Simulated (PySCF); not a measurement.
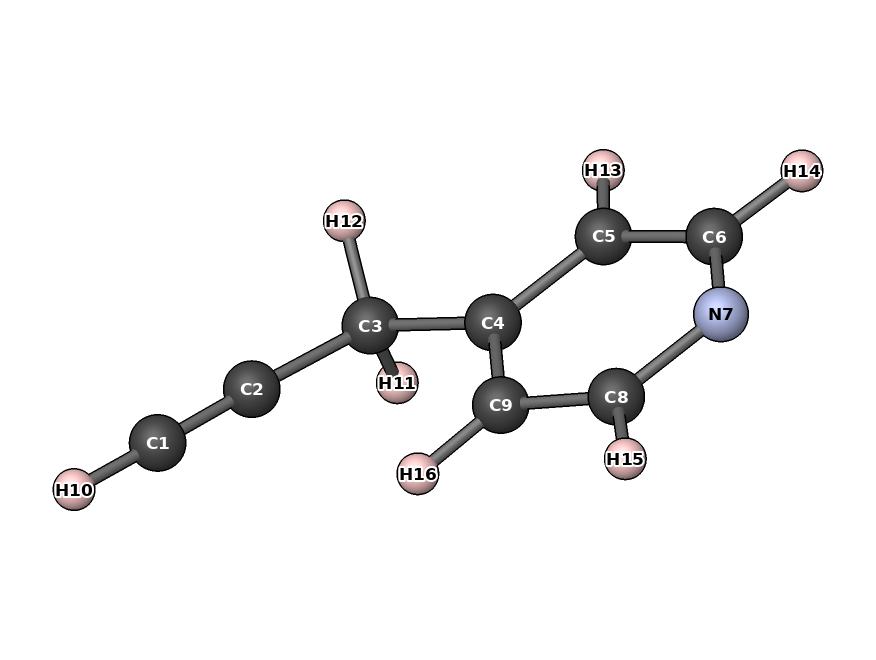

The questions are on isotropic NMR shieldings of the C atoms. Geometry: an image of a reaction path computed with GFN2-xTB, not a minimum. Level of theory: GIAO PBE0/pcSseg-1 NMR shielding, non-relativistic, gas phase (PySCF 2.14.0).

Give the isotropic NMR shieldings of the C atoms atom by atom.

```tsv
atom	σ (ppm)
C1	106.5
C2	101.5
C3	160.3
C4	36.9
C5	59.2
C6	31.9
C8	30.3
C9	58.8
```

The PBE0/pcSseg-1 NMR shielding run behind this (16 atoms in its input) took 24 s of wall time on one thread of Arm Neoverse V1, with a peak memory of 0.88 GiB. The host was shared with other jobs, which can slow a run.
